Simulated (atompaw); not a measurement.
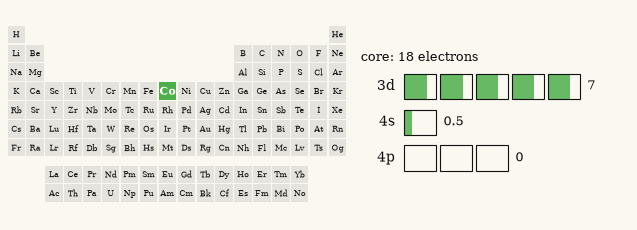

**Figure 1.** Left, the place of cobalt in the periodic table; right, the valence shells of the reference configuration: a box for each of the 2l + 1 orbitals, shaded by the share of the shell that is filled, with the electron count at the right.

**Co: pseudopotential generation**

System: cobalt (Co, Z = 27), core [Ar], reference valence 3d7 4s0.5 4p0 (an ion of charge +1.5), valence charge 9.
Method: PAW (atompaw) potential, PBE, scalar-relativistic, made with atompaw 4.2.0.5.

Input:
```
Co 27
GGA-PBE scalarrelativistic loggrid 1500 logderivrange -4 5 226
4 4 3 0 0 0
4 0 0.5
4 1 0
3 2 7
0 0 0
c
c
c
v
c
c
v
v
3
2.40 1.95 2.05 1.90
y
-0.65
n
y
1.9
n
y
-0.85
n
y
-0.15
n
custom polynom vanderbiltortho besselshape
bessel
2.20
2.20
2.40
2.40
1.55
1.55
2.40
```

The lines that ask for output files, and the closing END, are left off the end of the input.

Hardware: 1 CPU thread, shared host.

Run as:
```bash
atompaw < Co.input > Co.log
```

The program's output:
```
 Completed calculations for Co (AE)

 Exchange-correlation type: GGA, Perdew-Burke-Ernzerhof

 Radial integration grid is logarithmic
 r0 =   3.0804019E-04 h =   8.3170852E-03   n =      1500 rmax =   8.0000000E+01

 Scalar relativistic calculation

 AEatom converged in  32 iterations
   nz     =  27.00
   delta  =       2.006551009214E-17

 All Electron Orbital energies:
  n  l      occupancy      energy
  1  0      2.0000000E+00 -5.5910435E+02
  2  0      2.0000000E+00 -6.7073052E+01
  3  0      2.0000000E+00 -8.5397515E+00
  4  0      5.0000000E-01 -1.2313723E+00
  2  1      6.0000000E+00 -5.7589176E+01
  3  1      6.0000000E+00 -5.8387130E+00
  4  1      0.0000000E+00 -8.0740568E-01
  3  2      7.0000000E+00 -1.6066424E+00

 Total energy
   Total                    :    -2785.08656772033783

 ---
 Completed calculations for Co (SC)

 Exchange-correlation type: GGA, Perdew-Burke-Ernzerhof

 Radial integration grid is logarithmic
 r0 =   3.0804019E-04 h =   8.3170852E-03   n =      1500 rmax =   8.0000000E+01

 Scalar relativistic calculation

 SCatom converged in   1 iterations
   nz     =  27.00
   delta  =       5.347608671956E-18

 Valence Electron Orbital energies:
  n  l      occupancy      energy
   4  0      5.0000000E-01 -1.2313723E+00
   4  1      0.0000000E+00 -8.0740568E-01
   3  2      7.0000000E+00 -1.6066424E+00

 Total energy
   Total                    :    -2785.08656772047652
   Valence                  :     -160.26213498620197

 PAW parameters:
       lmax =            3
         rc =    2.4118881162259869
        irc =         1079
   rc_shape =    1.9590374225138809
    rc_vloc =    2.0592944150529098
    rc_core =    1.9107541617758967
   Vloc: truncated form - Vps(r)=A.sin(qr)/r for r<rc
   Projector type: polynomial pseudization + Vanderbilt ortho.
   Bessel compensation charge shape zeroed at   1.9590E+00

 Number of basis functions     7
 No.   n  nodes  l      Energy         Cp coeff         Occ
  1    4    3    0   -0.1231372E+01 -0.4230071E+04  0.5000000E+00
  2  999    4    0   -0.6500000E+00 -0.7720260E+03  0.0000000E+00
  3    4    2    1   -0.8074057E+00  0.1794315E+03  0.0000000E+00
  4  999    3    1    0.1900000E+01  0.2687173E-01  0.0000000E+00
  5    3    0    2   -0.1606642E+01 -0.2357835E+02  0.7000000E+01
  6  999    1    2   -0.8500000E+00 -0.2390348E+02  0.0000000E+00
  7  999    0    3   -0.1500000E+00 -0.2169460E+02  0.0000000E+00

 Eigenvalues of overlap operator (in the basis of projectors):
    1        9.86583139E-04
    2        2.24551410E-01
    3        2.25937556E+00
    4        9.16330100E+00
    5        4.45629050E+01
    6        1.36197141E+02
    7        1.05626105E+03

 Orbital leakage outside PAW augmentation regions
   orb  is_core?  %out_of_sphere
   1 0    T           0.00
   2 0    T           0.00
   3 0    T           0.02
   4 0    F          49.93
   2 1    T           0.00
   3 1    T           0.09
   4 1    F          70.96
   3 2    F           3.07

 Summary of PAW energies
   Total valence energy     :   -160.26213846455016
   Smooth energy            :     35.07871653313025
   One center               :   -195.34085499768040
   Smooth kinetic           :     24.21244786288357
   Vloc energy              :      6.14285079828066
   Smooth exch-corr         :     -4.53871236222282
   One-center xc            :   -113.49784402125754
```

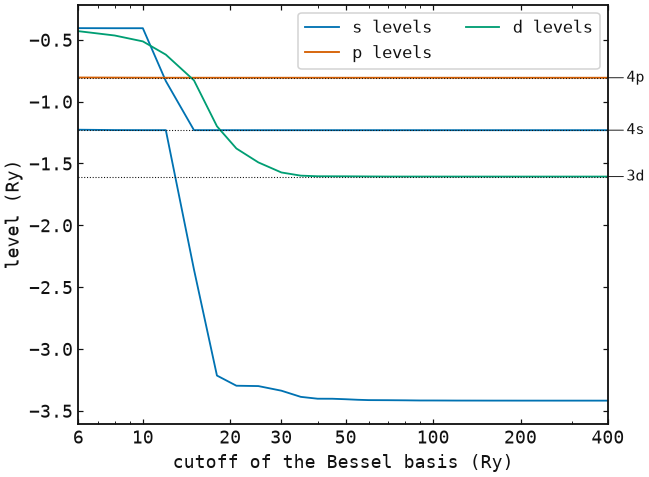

**Figure 2.** The pseudo-atom Hamiltonian at the reference potential is diagonalised in spherical Bessel functions (20 bohr box) up to the cutoff. Curves: the lowest levels of each channel that holds a bound state. Dotted lines: the all-electron valence levels.

- Ghost states: ghost state below the valence levels: s at -46.5 eV. A ghost is a state of the pseudo-atom that lies below a valence level of its channel, or is bound in a channel without one, and matches no all-electron valence level; bound levels above the valence ones can be real empty states. In Ry: s -3.42.
- All-electron valence levels: 4s: -1.23 Ry; 4p: -0.81 Ry; 3d: -1.61 Ry.
- Onset of the ghost: the lowest s curve lies clearly below the lowest valence level of its channel from about 15 Ry on and ends at -3.42 Ry.

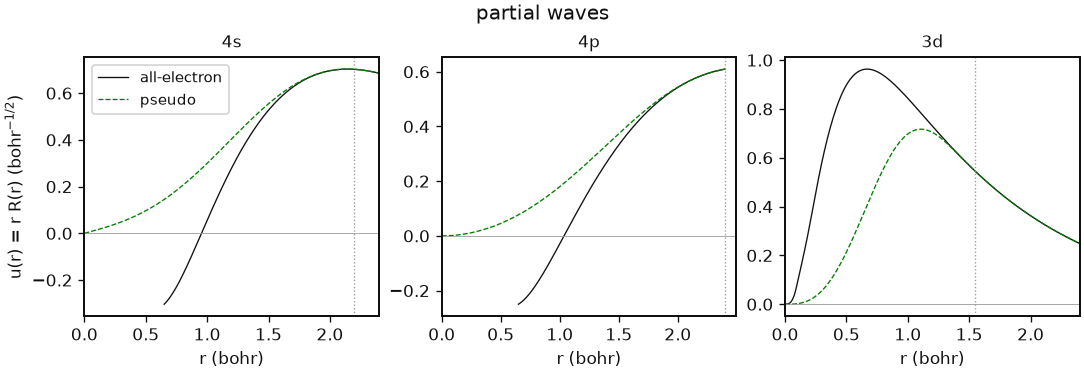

**Figure 3.** Pseudo-waves (dashed) against the all-electron radial functions (solid). Dotted lines mark the matching radii. The innermost oscillations of some all-electron curves aren't drawn. Pseudo-waves: 4s has no node; 4p has no node; 3d has no node.

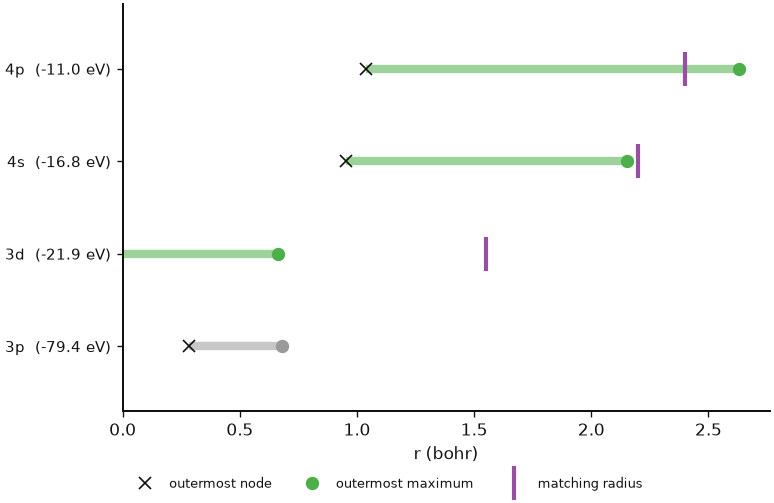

**Figure 4.** Outer shells of the all-electron reference atom: each bar runs from the outermost node (or the nucleus) to the outermost maximum of u(r); the tick is the radius chosen for the pseudo-wave. Shells without a tick have no pseudo-wave of their own. Levels, nodes and maxima are from ld1.x, scalar-relativistic.

- Radii against the shells: 3d: 1.55 bohr, outside the maximum; 4s: 2.20 bohr, outside the maximum; 4p: 2.40 bohr, between node and maximum.

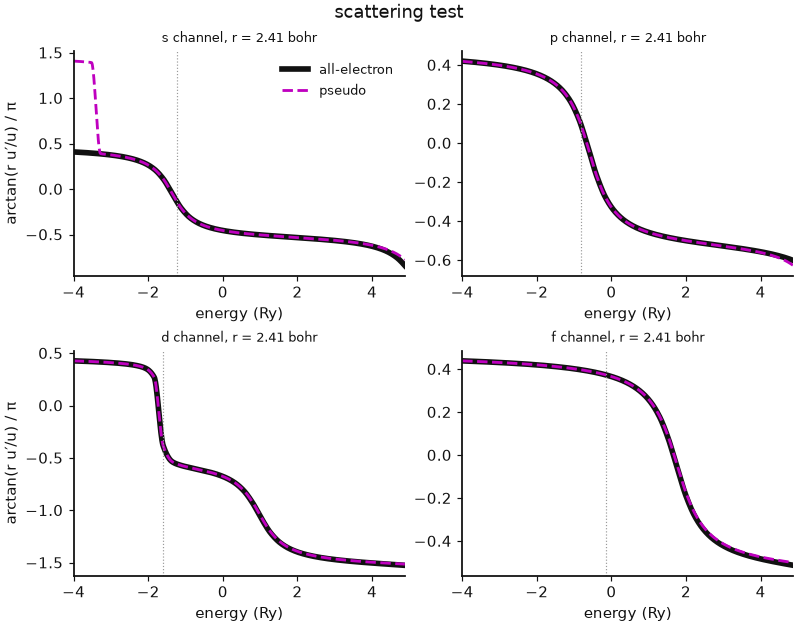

**Figure 5.** Unwrapped phase arctan(r u′/u) in units of π against energy, all-electron (solid) and pseudo (dashed); the pseudo phase is matched to the all-electron one at the reference energy. Here u = r R(r). A near-vertical step is a level narrower than the spacing of the points behind the curves. The dotted line marks the reference energy of the channel.

- Ghost states: Going away from the reference energies, the phases part by more than π/2 in: s at about -3.4 Ry (below its reference energy, pseudo phase higher, at the flagged ghost). Such a step is either a state that only one of the two atoms has or an ordinary level shifted in energy. The separate test gives: ghost state below the valence levels: s at -46.5 eV.
- Range over which the phases agree within 0.05 rad: s: between about -3.4 and 4.2 Ry; p: up to about 4.7 Ry; d: over the whole range drawn; f: over the whole range drawn.

Summary:

- outcome: generated, with a ghost state
- cutoffs needed: 60 Ry and 90 Ry (the cutoffs, on a coarse ladder, from which the occupation-weighted sum of valence levels, in a spherical-Bessel basis at the reference potential, stays within 10 and 1 mRy of its value at 400 Ry); ghost states and empty shells don't enter this sum
- ghost test: ghost state below the valence levels: s at -46.5 eV (spherical-Bessel basis up to 400 Ry, 20 bohr box)
- lowest eigenvalue of the overlap operator S in a Bessel basis (separate test): 0.11 (s channel)
- overlap eigenvalues printed by atompaw (projector basis): 0.000987, 0.225, 2.26, 9.16, 44.6, 136, 1.06e+03
- share of each valence orbital outside the PAW sphere: 4s 50 %, 4p 71 %, 3d 3 %
- range over which the phases arctan(r u′/u) at the test radius agree within 0.05 rad (a looser test near the poles than one of phase shifts): s: between about -3.4 and 4.2 Ry; p: up to about 4.7 Ry; d: over the whole range computed; f: over the whole range computed
- valence energy, all-electron and PAW: −160.2621 and −160.2621 Ry
- wall time: 3 s

Remarks:

The potential has a bound ghost state, so it can't be used as it stands.
